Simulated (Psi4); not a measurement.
# TPSS/def2-QZVPPD (density fitting, sweep point 7) run of SiHClO (SMILES O[Si]Cl)

Aim: the vertical singlet–triplet gap of SiHClO at TPSS/def2-QZVPPD (density fitting, sweep point 7), from 2 runs. 

The results are computed with Psi4 1.11.

## Step 1: The structure to begin with

SiHClO has 4 atoms, charge 0, and is taken as a singlet. SMILES: `O[Si]Cl`. The coordinates come from a PBE0-D4/def2-TZVP relaxation.

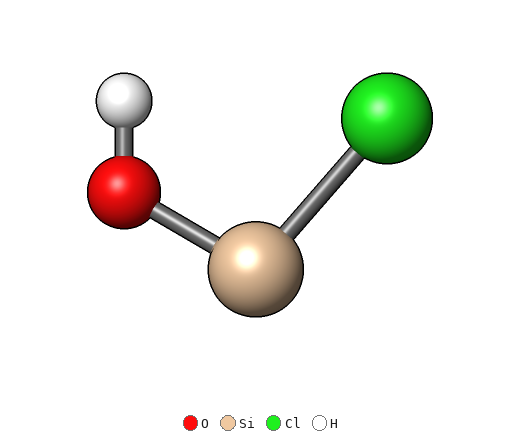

Viewed from a chosen angle; oxygen red, silicon light orange, chlorine green, hydrogen white.

## Step 2: The energy at TPSS/def2-QZVPPD (density fitting, sweep point 7)

calc.py

```python
import psi4

psi4.set_memory('1600 MB')
psi4.set_num_threads(1)
psi4.set_output_file('clhosi.out', False)

geom = psi4.geometry("""
O     -0.911800     0.450200    -0.308700
Si    -0.434200    -0.789700     0.647000
Cl     1.662300    -0.701000     0.421400
H     -0.260800     0.980400    -0.780000
units angstrom
symmetry c1
""")

psi4.set_options(dict(basis='def2-QZVPPD', puream=True, scf_type='df', dft_radial_points=99, dft_spherical_points=590))

result, w = psi4.energy("tpss", molecule=geom, return_wfn=True)
print('E =', round(result, 9))
```

Started as:

```sh
$ python calc.py
```

clhosi.out:

```text
Psi4 1.11 release

   => Loading Basis Set <=

    Name: DEF2-QZVPPD
    Role: ORBITAL
    Keyword: BASIS

         ---------------------------------------------------------
                                   SCF
                              RKS Reference
                        1 Threads,   1525 MiB Core
         ---------------------------------------------------------

  ==> Geometry <==

    Molecular point group: c1
    Full point group: C1

    Geometry (in Angstrom), charge = 0, multiplicity = 1:

       Center              X                  Y                   Z               Mass
    ------------   -----------------  -----------------  -----------------  -----------------
         O           -1.301227331914     0.930728756941    -0.647833391133    15.994914619570
         SI          -0.823627331914    -0.309171243059     0.307866608867    27.976926534650
         CL           1.272872668086    -0.220471243059     0.082266608867    34.968852682000
         H           -0.650227331914     1.460928756941    -1.119133391133     1.007825032230

  Running in c1 symmetry.

  Rotational constants: A =      0.72466  B =      0.15170  C =      0.12544 [cm^-1]
  Rotational constants: A =  21724.85904  B =   4547.83275  C =   3760.59775 [MHz]
  Nuclear repulsion =  131.427828239508216

  Charge       = 0
  Multiplicity = 1
  Electrons    = 40
  Nalpha       = 20
  Nbeta        = 20

  ==> Algorithm <==

  SCF Algorithm Type is DF.
  DIIS enabled.
  MOM disabled.
  Fractional occupation disabled.
  Guess Type is SAD.
  Energy threshold   = 1.00e-06
  Density threshold  = 1.00e-06
  Integral threshold = 1.00e-12

  ==> Primary Basis <==

  Basis Set: DEF2-QZVPPD
    Blend: DEF2-QZVPPD
    Number of shells: 80
    Number of basis functions: 254
    Number of Cartesian functions: 309
    Spherical Harmonics?: true
    Max angular momentum: 4

  ==> DFT Potential <==

   => LibXC <=

    Version 7.1.2

   => Composite Functional: TPSS <=

    TPSS Meta-GGA XC Functional

    Deriv               =              1
    GGA                 =           TRUE
    Meta                =           TRUE

    Exchange Hybrid     =          FALSE
    MP2 Hybrid          =          FALSE

   => Exchange Functionals <=

    1.0000   XC_MGGA_X_TPSS

   => Correlation Functionals <=

    1.0000   XC_MGGA_C_TPSS

   => LibXC Density Thresholds  <==

    XC_MGGA_C_TPSS:  1.00E-15
    XC_MGGA_X_TPSS:  1.00E-15

   => Molecular Quadrature <=

    Radial Scheme          =       TREUTLER
    Pruning Scheme         =           NONE
    Nuclear Scheme         =       TREUTLER

    Blocking Scheme        =         OCTREE
    BS radius alpha        =              1
    Pruning alpha          =              1
    Radial Points          =             99
    Spherical Points       =            590
    Total Points           =         227397
    Total Blocks           =           1734
    Max Points             =            256
    Max Functions          =            248
    Weights Tolerance      =       1.00E-15

   => Loading Basis Set <=

    Name: (DEF2-QZVPPD AUX)
    Role: JKFIT
    Keyword: DF_BASIS_SCF

  ==> Integral Setup <==

  DFHelper Memory: AOs need 0.179 GiB; user supplied 0.179 GiB.
  SCF_SUBTYPE=INCORE selected. In-core MEM_DF algorithm will be used.
  Using in-core AOs.

  ==> MemDFJK: Density-Fitted J/K Matrices <==

    J tasked:                   Yes
    K tasked:                    No
    wK tasked:                   No
    Memory [MiB]:               182
    Algorithm:                 Core
    Schwarz Cutoff:           1E-12
    Mask sparsity (%):       2.6660
    Fitting Condition:        1E-10

   => Auxiliary Basis Set <=

  Basis Set: (DEF2-QZVPPD AUX)
    Blend: DEF2-UNIVERSAL-JKFIT
    Number of shells: 107
    Number of basis functions: 351
    Number of Cartesian functions: 423
    Spherical Harmonics?: true
    Max angular momentum: 4

  Cached 25.0% of DFT collocation blocks in 0.790 [GiB].

  Minimum eigenvalue in the overlap matrix is 5.0122453476E-05.
  Reciprocal condition number of the overlap matrix is 5.7213867209E-06.
    Using symmetric orthogonalization.

  ==> Pre-Iterations <==

  SCF Guess: Superposition of Atomic Densities via on-the-fly atomic UHF (no occupation information).

   -------------------------
    Irrep   Nso     Nmo
   -------------------------
     A        254     254
   -------------------------
    Total     254     254
   -------------------------

  ==> Iterations <==

                           Total Energy        Delta E     RMS |[F,P]|

   @DF-RKS iter SAD:  -825.30058335125614   -8.25301e+02   0.00000e+00
   @DF-RKS iter   1:  -825.44596031618300   -1.45377e-01   3.63498e-03 ADIIS/DIIS
   @DF-RKS iter   2:  -823.48169804296845    1.96426e+00   8.14722e-03 ADIIS/DIIS
   @DF-RKS iter   3:  -825.65299140691377   -2.17129e+00   1.47016e-03 ADIIS/DIIS
   @DF-RKS iter   4:  -825.71245813695248   -5.94667e-02   5.20107e-04 ADIIS/DIIS
   @DF-RKS iter   5:  -825.71871493847698   -6.25680e-03   2.14448e-04 ADIIS/DIIS
   @DF-RKS iter   6:  -825.72002453997811   -1.30960e-03   7.43706e-05 DIIS
   @DF-RKS iter   7:  -825.72021119429257   -1.86654e-04   2.16135e-05 DIIS
   @DF-RKS iter   8:  -825.72022378002987   -1.25857e-05   2.76816e-06 DIIS
   @DF-RKS iter   9:  -825.72022395928423   -1.79254e-07   6.43025e-07 DIIS
  Energy and wave function converged.

  ==> Post-Iterations <==

   Electrons on quadrature grid:
      Ntotal   =   39.9999994599 ; deviation = -5.401e-07

    Orbital Energies [Eh]
    ---------------------

    Doubly Occupied:

       1A   -100.986316     2A    -65.722250     3A    -18.919592
       4A     -9.241507     5A     -7.016613     6A     -7.013783
       7A     -7.012335     8A     -5.157392     9A     -3.534927
      10A     -3.532305    11A     -3.527337    12A     -0.972401
      13A     -0.765618    14A     -0.533355    15A     -0.422929
      16A     -0.349868    17A     -0.346360    18A     -0.303968
      19A     -0.296345    20A     -0.246158

    Virtual:

      21A     -0.104945    22A     -0.030459    23A     -0.015641
      24A      0.012091    25A      0.022252    26A      0.028514
      27A      0.034513    28A      0.051495    29A      0.053220
      30A      0.066588    31A      0.072353    32A      0.090528
      33A      0.104426    34A      0.108797    35A      0.122827
      36A      0.136943    37A      0.144293    38A      0.151300
      39A      0.155019    40A      0.166594    41A      0.168880
      42A      0.178793    43A      0.179033    44A      0.200286
      45A      0.209030    46A      0.230928    47A      0.231754
      48A      0.250024    49A      0.258716    50A      0.267781
      51A      0.278488    52A      0.287612    53A      0.309886
      54A      0.337202    55A      0.359422    56A      0.365699
      57A      0.369910    58A      0.394078    59A      0.411223
      60A      0.424492    61A      0.429017    62A      0.446061
      63A      0.460634    64A      0.472575    65A      0.481821
      66A      0.493293    67A      0.504452    68A      0.511032
      69A      0.553342    70A      0.565086    71A      0.600177
      72A      0.633700    73A      0.652680    74A      0.654867
      75A      0.680941    76A      0.713650    77A      0.716071
      78A      0.718998    79A      0.769501    80A      0.771411
      81A      0.800144    82A      0.803786    83A      0.833372
      84A      0.866865    85A      0.888597    86A      0.893973
      87A      0.954049    88A      0.961216    89A      0.994456
      90A      1.047371    91A      1.071471    92A      1.113779
      93A      1.182958    94A      1.186434    95A      1.255260
      96A      1.259523    97A      1.285128    98A      1.298495
      99A      1.301015   100A      1.309367   101A      1.314899
     102A      1.326979   103A      1.345638   104A      1.384742
     105A      1.409348   106A      1.432495   107A      1.457264
     108A      1.461490   109A      1.490992   110A      1.514392
     111A      1.564975   112A      1.633220   113A      1.636454
     114A      1.711971   115A      1.726796   116A      1.755621
     117A      1.808214   118A      1.880715   119A      1.920814
     120A      1.950672   121A      1.963248   122A      1.999823
     123A      2.017502   124A      2.031066   125A      2.132909
     126A      2.143668   127A      2.149570   128A      2.173255
     129A      2.188670   130A      2.215521   131A      2.246182
     132A      2.290373   133A      2.309859   134A      2.369440
     135A      2.470432   136A      2.471209   137A      2.502555
     138A      2.569016   139A      2.584431   140A      2.585893
     141A      2.598311   142A      2.685795   143A      2.736877
     144A      2.758567   145A      2.829266   146A      2.920325
     147A      3.071938   148A      3.208686   149A      3.263760
     150A      3.357856   151A      3.359728   152A      3.397125
     153A      3.423365   154A      3.453541   155A      3.515000
     156A      3.560353   157A      3.593422   158A      3.598130
     159A      3.615819   160A      3.623641   161A      3.646805
     162A      3.696487   163A      3.722917   164A      3.798128
     165A      3.819711   166A      3.862061   167A      3.877183
     168A      3.887374   169A      3.919022   170A      3.941587
     171A      3.965863   172A      3.975630   173A      4.005118
     174A      4.052647   175A      4.122114   176A      4.149446
     177A      4.241369   178A      4.312313   179A      4.359562
     180A      4.446499   181A      4.466311   182A      4.510556
     183A      4.536763   184A      4.632100   185A      4.770838
     186A      4.818542   187A      4.860025   188A      5.112767
     189A      5.162200   190A      5.519317   191A      5.572236
     192A      5.612722   193A      5.693922   194A      5.753494
     195A      5.908569   196A      5.916191   197A      5.977580
     198A      6.607529   199A      6.639544   200A      6.830717
     201A      7.346743   202A      7.361380   203A      7.475373
     204A      7.579362   205A      7.829539   206A      7.933375
     207A      8.099611   208A      8.197484   209A      8.507073
     210A      8.637845   211A      8.715703   212A      8.871148
     213A      8.979004   214A      8.990450   215A      9.217442
     216A      9.251260   217A     10.220946   218A     10.258918
     219A     10.466682   220A     10.642757   221A     10.655084
     222A     10.688302   223A     10.721337   224A     10.831505
     225A     10.873890   226A     11.033681   227A     11.112397
     228A     11.162508   229A     11.224153   230A     11.353886
     231A     11.530248   232A     11.688564   233A     11.757766
     234A     12.023583   235A     12.106190   236A     12.243942
     237A     12.301974   238A     12.425192   239A     12.490958
     240A     13.861725   241A     13.949936   242A     14.136385
     243A     16.401407   244A     16.836281   245A     28.734683
     246A     41.513981   247A     41.523071   248A     41.571545
     249A     48.037701   250A     57.701330   251A     98.163618
     252A    255.130576   253A    316.450066   254A    526.520708

    Final Occupation by Irrep:
              A
    DOCC [    20 ]
    NA   [    20 ]
    NB   [    20 ]

  @DF-RKS Final Energy:  -825.72022395928423

   => Energetics <=

    Nuclear Repulsion Energy =            131.4278282395082158
    One-Electron Energy =               -1402.8584924357182899
    Two-Electron Energy =                 503.9083214209190373
    DFT Exchange-Correlation Energy =     -58.1978811839932604
    Empirical Dispersion Energy =           0.0000000000000000
    VV10 Nonlocal Energy =                  0.0000000000000000
    Total Energy =                       -825.7202239592842261

Computation Completed

Properties will be evaluated at   0.000000,   0.000000,   0.000000 [a0]

Properties computed using the SCF density matrix

 Multipole Moments:

 ------------------------------------------------------------------------------------
     Multipole            Electronic (a.u.)      Nuclear  (a.u.)        Total (a.u.)
 ------------------------------------------------------------------------------------

 L = 1.  Multiply by 2.5417464519 to convert [e a0] to [Debye]
 Dipole X            :          1.7298341           -1.7990066           -0.0691725
 Dipole Y            :         -1.2772830            1.5691346            0.2918516
 Dipole Z            :          0.8930273           -1.1208639           -0.2278366
 Magnitude           :                                                    0.3766586

 ------------------------------------------------------------------------------------

	total time  =         36 seconds =       0.60 minutes
```

The script printed:

```text
E = -825.720223959
```

It took 37 s on 1 thread of Intel Xeon 6975P-C (Granite Rapids), shared host; peak memory 1.2 GiB.

(Continued in part 2 of 2.)
